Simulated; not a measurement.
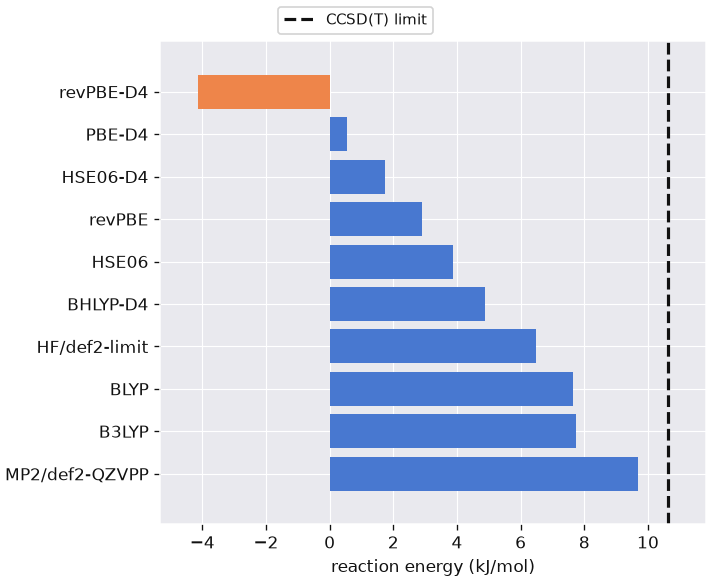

Electronic reaction energy of CH₃F₂OSc (C[O][Sc]([F])[F]) + SiNH₄OF (N[SiH](O)F) → ScF₃ ([F][Sc]([F])[F]) + CH₇NO₂Si (CO[SiH](N)O) (SMILES in brackets) at several levels (functionals in def2-TZVPP unless a basis is named), isolated molecules at PBE0-D4 triple-zeta geometries, minima by their frequencies, no zero-point or thermal terms. The line is frozen-core CCSD(T) at the basis limit (MP2 extrapolated from triple and quadruple zeta, plus CCSD(T) less MP2 in a smaller set). No dispersion term is added to revPBE, HSE06, BLYP and B3LYP. The distance of MP2/def2-QZVPP to the limit includes basis error. The limit lies 4.2 kJ/mol from CCSD(T)/def2-TZVPP, so the line itself is uncertain by a part of that.

What do zero-point energy and temperature add?

Answer. Zero-point change 0.6 kJ/mol; at 298.15 K and 1 bar the CCSD(T) limit plus thermal terms gives an enthalpy of reaction of 10.8 and a free energy of 18.8 kJ/mol (harmonic PBE0-D4 modes, ideal gas).

Give the values.

Answer.
```tsv
level	kJ/mol	less CCSD(T) limit
revPBE-D4	−4.1	−14.8
PBE-D4	0.5	−10.1
HSE06-D4	1.7	−8.9
revPBE	2.9	−7.7
HSE06	3.9	−6.8
BHLYP-D4	4.9	−5.8
HF/def2-limit	6.5	−4.1
BLYP	7.6	−3.0
B3LYP	7.7	−2.9
MP2/def2-QZVPP	9.7	−1.0
CCSD(T) limit	10.6	0.0
```

Caveats: no scalar relativity up to krypton; outer-core shells are correlated without core-valence functions, which makes the correlated values less sure; one conformer of each flexible molecule.
